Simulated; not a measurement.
# C2H7BO (SMILES CCBO): B3LYP/6-31G(d) (Cartesian functions)

What is the vertical singlet–triplet gap of C2H7BO at B3LYP/6-31G* (Cartesian functions)? 

Program for the calculation: unnamed code.

62 further runs of the same task are left out: 62 set aside as unsound or not needed.

## 1. The molecule

C2H7BO has 11 atoms, charge 0, and is taken as a singlet. SMILES: `CCBO`. The coordinates come from a PBE0-D4/def2-TZVP relaxation. This is one conformer, not always the lowest.

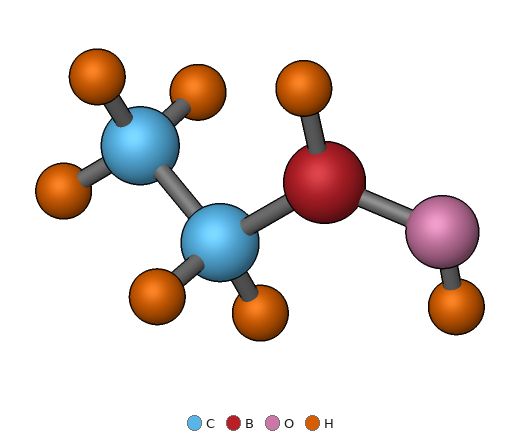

The structure, seen from a chosen angle (carbon blue, boron red, oxygen pink, hydrogen orange).

## 2. A single-point energy at B3LYP/6-31G(d) (Cartesian functions)

Contents of in.yaml:

```yaml
crystal:
  periodic: [false, false, false]
  atoms:
    - {symbol: C, position_ang: [-0.556200, 1.314000, 0.194100]}
    - {symbol: C, position_ang: [-0.148100, -0.126400, 0.498700]}
    - {symbol: B, position_ang: [0.844200, -0.749700, -0.545000]}
    - {symbol: O, position_ang: [0.775200, -2.034600, -0.968200]}
    - {symbol: H, position_ang: [-1.123600, 1.378600, -0.737900]}
    - {symbol: H, position_ang: [-1.178100, 1.737200, 0.986300]}
    - {symbol: H, position_ang: [0.322300, 1.954000, 0.082400]}
    - {symbol: H, position_ang: [-1.037300, -0.754700, 0.640300]}
    - {symbol: H, position_ang: [0.380300, -0.147700, 1.464300]}
    - {symbol: H, position_ang: [1.748300, -0.108300, -1.010000]}
    - {symbol: H, position_ang: [0.038500, -2.519500, -0.584400]}
basis:
  gaussian:
    orbitals: "6-31G*"
output: {orbitals: {seedname: orbitals}}
accuracy: high
hamiltonian:
  xc: {name: B3LYP}
```

Started as:

```bash
dft run in.yaml --threads 1 --pin off --max-ram 3480MiB --events-out events.jsonl --progress --plain --runs-dir runs
```

The log of the run:

```text
Warning: RAYON_NUM_THREADS=1 ignored (pool sized by the plan → 1); use --threads N
Functional definition: B3LYP
  name "B3LYP"
  parameter a0 = 0.2
  parameter ax = 0.72
  parameter ac = 0.81
  exchange = (1 - a0 - ax)*slater_x + ax*b88_x + a0*exact_x
  correlation = (1 - ac)*vwn_rpa_c + ac*lyp_c
1761 factors; integrals over basis functions are off by at most 3.2e-9 eV
mean field evaluation 1: about -4905.2977 eV, gradient 6.1e1 eV
mean field evaluation 2: about -4899.7128 eV, gradient 8.1e1 eV
mean field evaluation 4: about -4912.9582 eV, gradient 2.9e0 eV
mean field evaluation 8: about -4912.9700 eV, gradient 1.1e-1 eV
mean field evaluation 16: about -4912.9700 eV, gradient 6.3e-6 eV
mean field -4912.96998315 eV, -180.5483167503 hartree, gradient 3.4e-8 eV, S^2 0.000000; 0 other end points of the search recorded, 0 dependent functions left out
reference -4912.97001822 eV, -180.5483180389 hartree; 16, 16 occupied and 58, 58 virtual orbitals, 1761 factors
Total energy: -4912.97001822 eV, -180.5483180389 hartree
```

It took 6 s on 1 thread of Arm Neoverse V1, shared host; peak memory 0.22 GiB.

## 3. The triplet at the same level

Contents of job.yaml:

```yaml
crystal:
  periodic: [false, false, false]
  atoms:
    - {symbol: C, position_ang: [-0.556200, 1.314000, 0.194100]}
    - {symbol: C, position_ang: [-0.148100, -0.126400, 0.498700]}
    - {symbol: B, position_ang: [0.844200, -0.749700, -0.545000]}
    - {symbol: O, position_ang: [0.775200, -2.034600, -0.968200]}
    - {symbol: H, position_ang: [-1.123600, 1.378600, -0.737900]}
    - {symbol: H, position_ang: [-1.178100, 1.737200, 0.986300]}
    - {symbol: H, position_ang: [0.322300, 1.954000, 0.082400]}
    - {symbol: H, position_ang: [-1.037300, -0.754700, 0.640300]}
    - {symbol: H, position_ang: [0.380300, -0.147700, 1.464300]}
    - {symbol: H, position_ang: [1.748300, -0.108300, -1.010000]}
    - {symbol: H, position_ang: [0.038500, -2.519500, -0.584400]}
basis:
  gaussian:
    orbitals: "6-31G*"
magnetization:
  spin_polarized: true
  initial_magnetization: 2
hamiltonian:
  xc: {name: B3LYP}
accuracy: high
output: {orbitals: {seedname: orbitals}}
```

Started as:

```bash
dft run job.yaml --threads 1 --pin off --max-ram 3480MiB --events-out events.jsonl --progress --plain --runs-dir runs
```

The log of the run:

```text
Warning: RAYON_NUM_THREADS=1 ignored (pool sized by the plan → 1); use --threads N
Functional definition: B3LYP
  name "B3LYP"
  parameter a0 = 0.2
  parameter ax = 0.72
  parameter ac = 0.81
  exchange = (1 - a0 - ax)*slater_x + ax*b88_x + a0*exact_x
  correlation = (1 - ac)*vwn_rpa_c + ac*lyp_c
1761 factors; integrals over basis functions are off by at most 3.2e-9 eV
mean field evaluation 1: about -4899.5113 eV, gradient 4.1e1 eV
mean field evaluation 2: about -4892.5370 eV, gradient 5.9e1 eV
mean field evaluation 4: about -4906.4865 eV, gradient 2.6e0 eV
mean field evaluation 8: about -4906.6954 eV, gradient 1.1e-1 eV
mean field evaluation 16: about -4906.6955 eV, gradient 1.3e-3 eV
mean field evaluation 32: about -4905.4762 eV, gradient 1.1e1 eV
mean field -4906.69547620 eV, -180.3177328729 hartree, gradient 8.2e-8 eV, S^2 2.003096; 2 other end points of the search recorded, 0 dependent functions left out
reference -4906.69551213 eV, -180.3177341933 hartree; 17, 15 occupied and 57, 59 virtual orbitals, 1761 factors
Total energy: -4906.69551213 eV, -180.3177341933 hartree
```

Run time: 14 s. Hardware: 1 thread of Arm Neoverse V1, shared host; peak memory 0.32 GiB.

## 4. Results

At B3LYP/6-31G* (Cartesian functions):

| quantity | value |
| --- | --- |
| singlet: total energy | -180.54832 Eh |
| singlet: HOMO energy | -7.82 eV |
| singlet: LUMO energy | 0.44 eV |
| singlet: HOMO–LUMO gap | 8.25 eV |
| triplet: total energy | -180.31773 Eh |
| triplet: HOMO energy (highest over α and β) | -1.57 eV |
| triplet: ⟨S²⟩ | 2.003 |
| vertical energy of the triplet above the singlet | 6.275 eV |

At this shape the triplet lies 6.27 eV (145 kcal/mol) above the singlet.
